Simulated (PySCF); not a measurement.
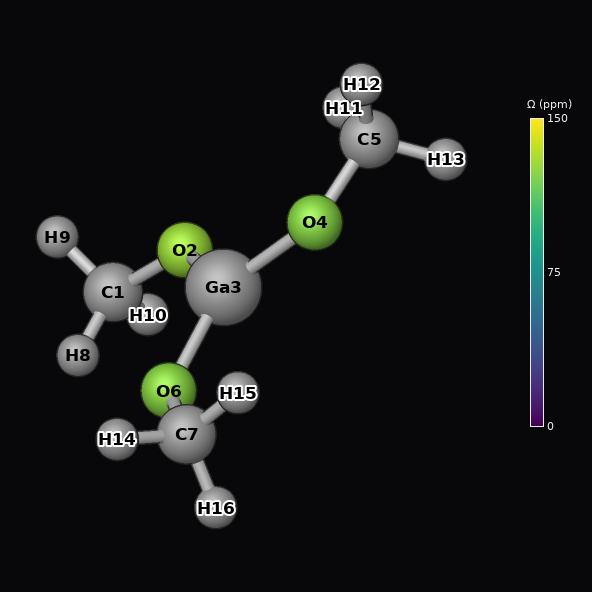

The O atoms are coloured by the span of their shielding tensor. The computed structure is the end point of a GFN2-xTB optimisation. No frequency run is at hand to confirm it as a minimum. Method: GIAO PBE0/pcSseg-1 NMR shielding, non-relativistic, gas phase (PySCF 2.14.0). Principal shieldings σ11 ≤ σ22 ≤ σ33, span Ω = σ33 − σ11, skew κ = 3(σiso − σ22)/Ω.

Give the shielding tensors of the O atoms.

```tsv
atom	σ11	σ22	σ33	σiso	Ω	κ
O2	233.1	353.2	360.3	315.6	127.2	−0.89
O4	236.7	354.5	360.1	317.1	123.4	−0.91
O6	235.7	355.2	359.5	316.8	123.8	−0.93
```

Shieldings and span in ppm.

The geometry is semi-empirical. Around Ga such bond lengths and angles can be off by a tenth of an ångström or more and by several degrees, and values that hang on the shape move with them.

The PBE0/pcSseg-1 NMR shielding run behind this (16 atoms in its input) took 27 s (wall time) on one thread (processor not recorded).
